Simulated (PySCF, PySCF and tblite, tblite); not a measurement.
# C6H10O2: conformers and averaged spectra

Which conformers does C6H10O2 (`O=C[C@H]1CCCOC1`) populate, and what do their averaged NMR parameters look like?

Programs: PySCF 2.14.0 with density-fitted response routines of our own, and tblite 0.8.0. All values are computed, except where a source is named. Atoms count from 0 throughout.

### 1 The starting structure

18 atoms, charge 0, multiplicity 1; geometry from: MMFF94s geometry.

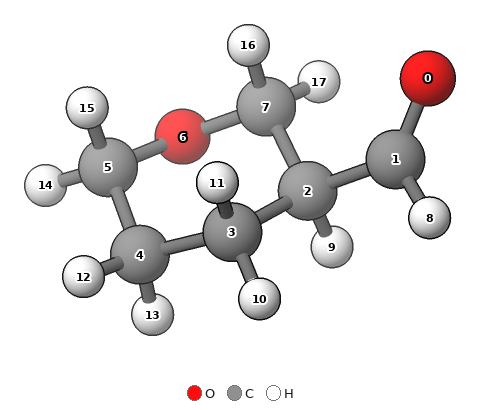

The starting geometry (oxygen red, carbon grey, hydrogen white), atoms numbered.

### 2 GFN2-xTB relaxation, conformer 1

What the job is given:

```
{"job": {"xc": "GFN2-xTB", "basis": "xTB", "kind": "relax"}, "charge": 0, "multiplicity": 1}
O     -2.741600     1.293700    -0.805700
C     -2.322700     0.215200    -0.442400
C     -0.981700     0.007600     0.263400
C     -0.138400    -0.974600    -0.539500
C      1.262000    -1.088800     0.071600
C      1.870400     0.293400     0.253600
O      1.023000     1.113000     1.054700
C     -0.242400     1.336000     0.443600
H     -2.912800    -0.708500    -0.573200
H     -1.202300    -0.418400     1.253200
H     -0.616200    -1.971900    -0.544800
H     -0.068100    -0.663700    -1.576500
H      1.898500    -1.701400    -0.565900
H      1.195000    -1.586300     1.036000
H      2.833700     0.215900     0.774100
H      2.054700     0.789600    -0.692900
H     -0.099600     1.857600    -0.510600
H     -0.820400     1.997800     1.089800
```

Started as:

```console
$ OMP_NUM_THREADS=1 python ens_run.py task.json out
```

The driver reads the study from task.json and runs its stages one after another.

Output:

```text
step      E/eV     max force
  0    -709.14592    1.227
  1    -709.17570    1.495
  2    -709.19165    0.324
  3    -709.19772    0.220
  4    -709.20621    0.146
  5    -709.20968    0.143
  6    -709.21222    0.113
  7    -709.21357    0.083
  8    -709.21431    0.063
  9    -709.21476    0.047
 10    -709.21525    0.074
 11    -709.21584    0.085
 12    -709.21651    0.089
 13    -709.21711    0.086
 14    -709.21758    0.072
 15    -709.21796    0.057
 16    -709.21832    0.053
 17    -709.21868    0.042
 18    -709.21901    0.039
 19    -709.21901    0.039
 20    -709.21915    0.034
 21    -709.21943    0.054
 22    -709.21949    0.056
 23    -709.21958    0.037
 24    -709.21981    0.028
 25    -709.21988    0.032
 26    -709.22009    0.028
 27    -709.22019    0.027
 28    -709.22028    0.029
 29    -709.22039    0.027
 30    -709.22054    0.029
 31    -709.22070    0.029
 32    -709.22085    0.025
 33    -709.22096    0.025
 34    -709.22104    0.020
 35    -709.22111    0.018
 36    -709.22117    0.016
 37    -709.22122    0.021
 38    -709.22127    0.016
 39    -709.22131    0.013
 40    -709.22133    0.012
 41    -709.22135    0.012
 42    -709.22137    0.016
 43    -709.22140    0.013
 44    -709.22142    0.010
 45    -709.22144    0.011
 46    -709.22145    0.009
 47    -709.22147    0.009
 48    -709.22147    0.007
 49    -709.22148    0.007
 50    -709.22149    0.011
 51    -709.22151    0.013
 52    -709.22153    0.013
 53    -709.22154    0.012
 54    -709.22156    0.009
 55    -709.22157    0.010
 56    -709.22158    0.009
 57    -709.22160    0.008
 58    -709.22161    0.006
 59    -709.22161    0.008
 60    -709.22162    0.009
 61    -709.22163    0.007
 62    -709.22164    0.007
 63    -709.22165    0.006
 64    -709.22165    0.007
 65    -709.22166    0.006
 66    -709.22167    0.005
 67    -709.22167    0.004
 68    -709.22167    0.004
```

Relaxing gained 0.076 eV and moved the atoms by 0.06 Å on average (rms).

**GFN2-xTB relaxation, conformer 2**

What the job is given:

```
{"job": {"xc": "GFN2-xTB", "basis": "xTB", "kind": "relax"}, "charge": 0, "multiplicity": 1}
O      2.783400     0.220200    -1.309100
C      2.345800    -0.210000    -0.253400
C      0.979600     0.056900     0.308900
C      0.131700     0.953900    -0.626300
C     -1.300600     1.051700    -0.095000
C     -1.884600    -0.328700     0.168700
O     -1.046200    -1.050200     1.074100
C      0.269000    -1.262800     0.555300
H      3.004600    -0.837800     0.400900
H      1.093600     0.581400     1.266700
H      0.575300     1.943300    -0.697800
H      0.116200     0.525800    -1.631400
H     -1.928800     1.594800    -0.811800
H     -1.288300     1.630300     0.827500
H     -2.872100    -0.224500     0.632000
H     -1.999400    -0.901500    -0.742700
H      0.195700    -1.865800    -0.361100
H      0.816300    -1.870600     1.282900
```

Output:

```text
step      E/eV     max force
  0    -709.12032    1.794
  1    -709.14890    2.325
  2    -709.18303    0.326
  3    -709.18996    0.296
  4    -709.20434    0.171
  5    -709.20750    0.172
  6    -709.21071    0.119
  7    -709.21171    0.069
  8    -709.21222    0.051
  9    -709.21250    0.050
 10    -709.21287    0.060
 11    -709.21329    0.056
 12    -709.21373    0.058
 13    -709.21409    0.053
 14    -709.21439    0.045
 15    -709.21465    0.040
 16    -709.21465    0.040
 17    -709.21477    0.030
 18    -709.21494    0.042
 19    -709.21502    0.055
 20    -709.21511    0.044
 21    -709.21525    0.027
 22    -709.21530    0.023
 23    -709.21540    0.022
 24    -709.21547    0.023
 25    -709.21558    0.033
 26    -709.21573    0.038
 27    -709.21590    0.030
 28    -709.21604    0.027
 29    -709.21615    0.024
 30    -709.21626    0.032
 31    -709.21639    0.037
 32    -709.21649    0.026
 33    -709.21656    0.014
 34    -709.21659    0.013
 35    -709.21662    0.014
 36    -709.21666    0.014
 37    -709.21668    0.011
 38    -709.21671    0.011
 39    -709.21673    0.013
 40    -709.21675    0.014
 41    -709.21677    0.012
 42    -709.21679    0.009
 43    -709.21680    0.008
 44    -709.21681    0.007
 45    -709.21683    0.008
 46    -709.21684    0.007
 47    -709.21685    0.008
 48    -709.21685    0.008
 49    -709.21686    0.007
 50    -709.21687    0.005
 51    -709.21688    0.006
 52    -709.21688    0.006
 53    -709.21689    0.006
 54    -709.21690    0.006
 55    -709.21690    0.007
 56    -709.21691    0.006
 57    -709.21691    0.004
 58    -709.21692    0.004
```

The energy fell by 0.097 eV, and the atoms moved 0.05 Å (root mean square).

### 3 GFN2-xTB relaxation, conformer 3

What the job is given:

```
{"job": {"xc": "GFN2-xTB", "basis": "xTB", "kind": "relax"}, "charge": 0, "multiplicity": 1}
O      1.783300    -1.520500     1.433700
C      1.802600    -0.468000     0.780500
C      1.054500    -0.249500    -0.499000
C     -0.205500    -1.115600    -0.602900
C     -1.319800    -0.616100     0.326200
C     -1.547900     0.877500     0.119900
O     -0.325800     1.603100     0.315400
C      0.687200     1.236200    -0.617900
H      2.497500     0.335000     1.095000
H      1.737300    -0.505600    -1.304700
H     -0.570900    -1.111900    -1.631700
H      0.018500    -2.171300    -0.352800
H     -1.040600    -0.799300     1.371800
H     -2.241300    -1.166500     0.125400
H     -1.941300     1.103300    -0.874900
H     -2.273600     1.246500     0.865200
H      1.553400     1.871600    -0.431200
H      0.323400     1.457400    -1.633300
```

Output:

```text
step      E/eV     max force
  0    -709.07165    3.214
  1    -709.08589    4.010
  2    -709.17186    0.510
  3    -709.17969    0.278
  4    -709.19448    0.290
  5    -709.19759    0.252
  6    -709.20157    0.167
  7    -709.20321    0.122
  8    -709.20410    0.076
  9    -709.20448    0.059
 10    -709.20493    0.084
 11    -709.20549    0.104
 12    -709.20610    0.082
 13    -709.20659    0.049
 14    -709.20701    0.061
 15    -709.20748    0.089
 16    -709.20804    0.086
 17    -709.20867    0.054
 18    -709.20926    0.048
 19    -709.20974    0.056
 20    -709.21009    0.057
 21    -709.21035    0.034
 22    -709.21035    0.034
 23    -709.21047    0.036
 24    -709.21069    0.052
 25    -709.21079    0.029
 26    -709.21093    0.062
 27    -709.21109    0.056
 28    -709.21118    0.031
 29    -709.21128    0.031
 30    -709.21139    0.044
 31    -709.21150    0.046
 32    -709.21162    0.027
 33    -709.21172    0.024
 34    -709.21181    0.033
 35    -709.21189    0.032
 36    -709.21196    0.019
 37    -709.21204    0.022
 38    -709.21212    0.035
 39    -709.21219    0.029
 40    -709.21223    0.017
 41    -709.21227    0.015
 42    -709.21231    0.033
 43    -709.21238    0.043
 44    -709.21245    0.037
 45    -709.21252    0.020
 46    -709.21257    0.021
 47    -709.21262    0.029
 48    -709.21267    0.032
 49    -709.21273    0.022
 50    -709.21279    0.018
 51    -709.21283    0.018
 52    -709.21286    0.012
 53    -709.21287    0.010
 54    -709.21288    0.009
 55    -709.21290    0.014
 56    -709.21291    0.012
 57    -709.21292    0.008
 58    -709.21294    0.009
 59    -709.21296    0.018
 60    -709.21298    0.026
 61    -709.21301    0.025
 62    -709.21304    0.014
 63    -709.21306    0.012
 64    -709.21308    0.020
 65    -709.21310    0.018
 66    -709.21311    0.009
 67    -709.21313    0.009
 68    -709.21314    0.013
 69    -709.21315    0.017
 70    -709.21316    0.012
 71    -709.21317    0.007
 72    -709.21318    0.010
 73    -709.21318    0.012
 74    -709.21319    0.012
 75    -709.21319    0.005
 76    -709.21320    0.006
 77    -709.21320    0.009
 78    -709.21320    0.006
 79    -709.21321    0.003
```

The energy fell by 0.142 eV, and the atoms moved 0.07 Å (root mean square).

**GFN2-xTB relaxation, conformer 4**

What the job is given:

```
{"job": {"xc": "GFN2-xTB", "basis": "xTB", "kind": "relax"}, "charge": 0, "multiplicity": 1}
O      3.271100    -0.840300    -0.400000
C      2.268900    -0.527300     0.250200
C      0.962200    -0.153500    -0.353500
C     -0.140000    -1.110100     0.089900
C     -1.513900    -0.624500    -0.335600
C     -1.726700     0.826900     0.069100
O     -0.678000     1.656700    -0.448700
C      0.614900     1.283800     0.050400
H      2.320300    -0.526900     1.364400
H      1.036800    -0.208300    -1.444400
H      0.044700    -2.120900    -0.308500
H     -0.128400    -1.221300     1.193400
H     -2.304500    -1.255800     0.088700
H     -1.572100    -0.697700    -1.438300
H     -2.673900     1.206100    -0.327100
H     -1.762500     0.930100     1.175000
H      0.632700     1.417700     1.138300
H      1.339400     1.971700    -0.375000
```

Output:

```text
step      E/eV     max force
  0    -709.07312    2.774
  1    -709.10261    3.581
  2    -709.17266    0.364
  3    -709.17939    0.282
  4    -709.19344    0.300
  5    -709.19719    0.196
  6    -709.19988    0.104
  7    -709.20124    0.096
  8    -709.20257    0.096
  9    -709.20335    0.075
 10    -709.20403    0.068
 11    -709.20475    0.082
 12    -709.20565    0.092
 13    -709.20651    0.076
 14    -709.20716    0.056
 15    -709.20756    0.046
 16    -709.20783    0.048
 17    -709.20805    0.032
 18    -709.20805    0.032
 19    -709.20815    0.031
 20    -709.20826    0.041
 21    -709.20831    0.021
 22    -709.20838    0.040
 23    -709.20849    0.038
 24    -709.20854    0.020
 25    -709.20861    0.022
 26    -709.20868    0.044
 27    -709.20876    0.043
 28    -709.20883    0.023
 29    -709.20891    0.022
 30    -709.20901    0.044
 31    -709.20913    0.055
 32    -709.20923    0.037
 33    -709.20930    0.018
 34    -709.20936    0.026
 35    -709.20942    0.039
 36    -709.20947    0.031
 37    -709.20951    0.013
 38    -709.20953    0.013
 39    -709.20954    0.020
 40    -709.20956    0.018
 41    -709.20957    0.012
 42    -709.20959    0.012
 43    -709.20960    0.016
 44    -709.20961    0.015
 45    -709.20962    0.009
 46    -709.20962    0.008
 47    -709.20963    0.011
 48    -709.20964    0.010
 49    -709.20964    0.008
 50    -709.20965    0.006
 51    -709.20966    0.011
 52    -709.20967    0.013
 53    -709.20968    0.010
 54    -709.20969    0.008
 55    -709.20970    0.012
 56    -709.20971    0.015
 57    -709.20972    0.010
 58    -709.20972    0.004
```

Gain 0.137 eV; displacement 0.05 Å root mean square.

### 4 GFN2-xTB relaxation, conformer 5

What the job is given:

```
{"job": {"xc": "GFN2-xTB", "basis": "xTB", "kind": "relax"}, "charge": 0, "multiplicity": 1}
O     -2.990300    -0.358000    -1.009500
C     -1.810200    -0.065800    -0.965900
C     -1.080900     0.226600     0.344900
C     -0.245200    -0.961900     0.761300
C      1.050100    -1.085100    -0.022800
C      1.758100     0.258000    -0.107300
O      0.893500     1.246500    -0.664900
C     -0.242300     1.492600     0.167700
H     -1.181400    -0.072700    -1.869200
H     -1.869900     0.417100     1.098500
H      0.009400    -0.855700     1.829000
H     -0.818000    -1.905000     0.682400
H      0.805300    -1.418200    -1.036000
H      1.710900    -1.838900     0.414300
H      2.106100     0.595500     0.884300
H      2.636800     0.181800    -0.743500
H     -0.830700     2.286300    -0.310500
H      0.089800     1.863500     1.134000
```

Output:

```text
step      E/eV     max force
  0    -709.08738    1.416
  1    -709.13427    1.790
  2    -709.15601    0.519
  3    -709.16402    0.275
  4    -709.17434    0.201
  5    -709.17941    0.182
  6    -709.18193    0.149
  7    -709.18345    0.095
  8    -709.18469    0.104
  9    -709.18549    0.079
 10    -709.18605    0.071
 11    -709.18652    0.066
 12    -709.18705    0.075
 13    -709.18767    0.085
 14    -709.18840    0.065
 15    -709.18924    0.080
 16    -709.19010    0.074
 17    -709.19088    0.070
 18    -709.19159    0.063
 19    -709.19232    0.071
 20    -709.19308    0.087
 21    -709.19377    0.072
 22    -709.19431    0.062
 23    -709.19472    0.060
 24    -709.19508    0.052
 25    -709.19544    0.053
 26    -709.19576    0.040
 27    -709.19576    0.040
 28    -709.19590    0.029
 29    -709.19612    0.065
 30    -709.19621    0.043
 31    -709.19634    0.052
 32    -709.19661    0.047
 33    -709.19670    0.030
 34    -709.19687    0.041
 35    -709.19697    0.037
 36    -709.19707    0.031
 37    -709.19716    0.025
 38    -709.19726    0.026
 39    -709.19736    0.024
 40    -709.19744    0.024
 41    -709.19751    0.022
 42    -709.19758    0.025
 43    -709.19767    0.029
 44    -709.19777    0.027
 45    -709.19787    0.026
 46    -709.19798    0.033
 47    -709.19811    0.034
 48    -709.19825    0.028
 49    -709.19837    0.024
 50    -709.19850    0.027
 51    -709.19862    0.034
 52    -709.19874    0.030
 53    -709.19884    0.026
 54    -709.19893    0.023
 55    -709.19901    0.027
 56    -709.19907    0.024
 57    -709.19913    0.015
 58    -709.19917    0.014
 59    -709.19923    0.021
 60    -709.19929    0.026
 61    -709.19936    0.022
 62    -709.19943    0.018
 63    -709.19948    0.017
 64    -709.19953    0.017
 65    -709.19956    0.019
 66    -709.19959    0.019
 67    -709.19963    0.015
 68    -709.19967    0.021
 69    -709.19973    0.024
 70    -709.19981    0.027
 71    -709.19989    0.031
 72    -709.20000    0.030
 73    -709.20014    0.036
 74    -709.20028    0.053
 75    -709.20039    0.061
 76    -709.20054    0.037
 77    -709.20071    0.047
 78    -709.20079    0.047
 79    -709.20088    0.033
 80    -709.20094    0.024
 81    -709.20098    0.024
 82    -709.20102    0.024
 83    -709.20106    0.026
 84    -709.20113    0.019
 85    -709.20116    0.016
 86    -709.20120    0.021
 87    -709.20126    0.032
 88    -709.20134    0.037
 89    -709.20143    0.028
 90    -709.20150    0.014
 91    -709.20153    0.015
 92    -709.20153    0.064
 93    -709.20157    0.016
 94    -709.20159    0.009
 95    -709.20161    0.014
 96    -709.20162    0.012
 97    -709.20163    0.008
 98    -709.20164    0.009
 99    -709.20166    0.013
100    -709.20167    0.009
101    -709.20168    0.009
102    -709.20169    0.009
103    -709.20170    0.012
104    -709.20171    0.014
105    -709.20172    0.010
106    -709.20173    0.005
107    -709.20174    0.005
108    -709.20174    0.005
109    -709.20175    0.005
110    -709.20175    0.003
```

The energy fell by 0.114 eV, and the atoms moved 0.16 Å (root mean square).

### 5 DFT optimisation, start 1: PBE0-D3(BJ)/def2-SVP

What the job is given:

```
{"job": {"kind": "geom", "xc": "PBE0", "basis": "def2-SVP", "d3": "d3bj", "grid": 1, "maxiter": 40}, "charge": 0, "multiplicity": 1}
O     -2.785781     1.257517    -0.751171
C     -2.324589     0.210783    -0.395744
C     -0.985360     0.012497     0.254697
C     -0.132289    -0.963040    -0.571290
C      1.238886    -1.098466     0.087621
C      1.856873     0.289280     0.269814
O      1.028937     1.133507     1.035873
C     -0.223316     1.332254     0.426498
H     -2.879351    -0.739140    -0.542466
H     -1.157732    -0.432357     1.242602
H     -0.624375    -1.935190    -0.640060
H     -0.015082    -0.567168    -1.583434
H      1.897760    -1.715349    -0.524126
H      1.129593    -1.569462     1.066282
H      2.801706     0.227414     0.813186
H      2.041223     0.742301    -0.717363
H     -0.100377     1.807331    -0.558837
H     -0.775484     2.013605     1.076265
```

Output:

```text
step      E/eV     max force
  0    -10459.52698   0.8858
  1    -10459.56313   0.1881
  2    -10459.56342   0.0335
  3    -10459.56446   0.0973
  4    -10459.56457   0.0475
  5    -10459.56457   0.0333
  6    -10459.56458   0.0097
```

Run time: 2.1 min. Hardware: 1 thread of Arm Neoverse N1, shared host; peak memory 0.66 GiB.

The energy fell by 0.038 eV, and the atoms moved 0.03 Å (root mean square).

### 6 DFT optimisation, start 2: PBE0-D3(BJ)/def2-SVP

What the job is given:

```
{"job": {"kind": "geom", "xc": "PBE0", "basis": "def2-SVP", "d3": "d3bj", "grid": 1, "maxiter": 40}, "charge": 0, "multiplicity": 1}
O      2.781309     0.197174    -1.284498
C      2.353433    -0.179887    -0.231028
C      0.969271     0.074517     0.293487
C     -0.054491     0.299448    -0.819901
C     -1.441506     0.461007    -0.202418
C     -1.742941    -0.737083     0.697904
O     -0.763809    -0.892954     1.703931
C      0.511486    -1.113938     1.165063
H      2.978588    -0.781910     0.459987
H      1.015459     0.956824     0.943528
H      0.215589     1.181852    -1.401587
H     -0.040825    -0.560803    -1.493110
H     -2.202312     0.534216    -0.979616
H     -1.471231     1.371941     0.398829
H     -2.688549    -0.605216     1.226906
H     -1.798322    -1.653416     0.089642
H      0.512119    -2.029606     0.552321
H      1.180239    -1.254051     2.017508
```

Output:

```text
step      E/eV     max force
  0    -10459.47818   1.0254
  1    -10459.53504   0.3426
  2    -10459.53569   0.9741
  3    -10459.48526   1.3297
  4    -10459.54483   0.4618
  5    -10459.54708   0.1259
  6    -10459.54897   0.1250
  7    -10459.55160   0.0688
  8    -10459.54458   1.1958
  9    -10459.55287   0.0846
 10    -10459.55422   0.0993
 11    -10459.55434   0.3171
 12    -10459.55489   0.1275
 13    -10459.55505   0.0579
 14    -10459.55514   0.0145
```

Run time: 4.4 min. Hardware: 1 thread of Arm Neoverse N1, shared host; peak memory 0.67 GiB.

Relaxing gained 0.077 eV and moved the atoms by 0.14 Å on average (rms).

### 7 DFT optimisation, start 3: PBE0-D3(BJ)/def2-SVP

What the job is given:

```
{"job": {"kind": "geom", "xc": "PBE0", "basis": "def2-SVP", "d3": "d3bj", "grid": 1, "maxiter": 40}, "charge": 0, "multiplicity": 1}
O      1.597901    -1.442421     1.524719
C      1.764559    -0.500533     0.804883
C      1.042613    -0.245041    -0.495338
C     -0.206962    -1.119330    -0.636983
C     -1.280904    -0.629522     0.334061
C     -1.515378     0.867315     0.136513
O     -0.326693     1.611557     0.304383
C      0.657090     1.238144    -0.623747
H      2.514101     0.280288     1.044613
H      1.764066    -0.478397    -1.288783
H     -0.577488    -1.058017    -1.663077
H      0.046936    -2.157662    -0.420054
H     -0.948966    -0.807390     1.357568
H     -2.214489    -1.169423     0.173614
H     -1.925534     1.051074    -0.869889
H     -2.213020     1.257101     0.879938
H      1.516433     1.884756    -0.428806
H      0.296976     1.423820    -1.648919
```

Output:

```text
step      E/eV     max force
  0    -10459.55993   0.7893
  1    -10459.59492   0.3076
  2    -10459.59354   0.2216
  3    -10459.59750   0.1237
  4    -10459.59781   0.0224
```

It took 92 s on 1 thread of Arm Neoverse N1, shared host; peak memory 0.67 GiB.

Gain 0.038 eV; displacement 0.05 Å root mean square.

### 8 DFT optimisation, start 4: PBE0-D3(BJ)/def2-SVP

What the job is given:

```
{"job": {"kind": "geom", "xc": "PBE0", "basis": "def2-SVP", "d3": "d3bj", "grid": 1, "maxiter": 40}, "charge": 0, "multiplicity": 1}
O      3.261034    -0.832115    -0.421574
C      2.285223    -0.540582     0.208629
C      0.953174    -0.162010    -0.368139
C     -0.140319    -1.114968     0.137073
C     -1.499759    -0.627660    -0.358782
C     -1.704402     0.827148     0.063268
O     -0.672385     1.656884    -0.421985
C      0.586495     1.273135     0.060603
H      2.301716    -0.533180     1.318310
H      1.003449    -0.202774    -1.460159
H      0.054731    -2.127829    -0.219037
H     -0.131263    -1.129529     1.230515
H     -2.299377    -1.244654     0.051823
H     -1.535488    -0.689287    -1.447698
H     -2.628312     1.231792    -0.353702
H     -1.749480     0.892298     1.162238
H      0.608904     1.338799     1.161035
H      1.297300     1.990848    -0.354073
```

Output:

```text
step      E/eV     max force
  0    -10459.45510   0.8134
  1    -10459.48710   0.6921
  2    -10459.48824   0.4475
  3    -10459.49148   0.0507
  4    -10459.49167   0.0799
  5    -10459.48571   0.8456
  6    -10459.49174   0.0738
  7    -10459.49112   0.2759
  8    -10459.49180   0.0397
  9    -10459.49179   0.0046
```

It took 3 min on 1 thread of Arm Neoverse N1, shared host; peak memory 0.66 GiB.

Gain 0.037 eV; displacement 0.05 Å root mean square.

[end of part 1 of 4]
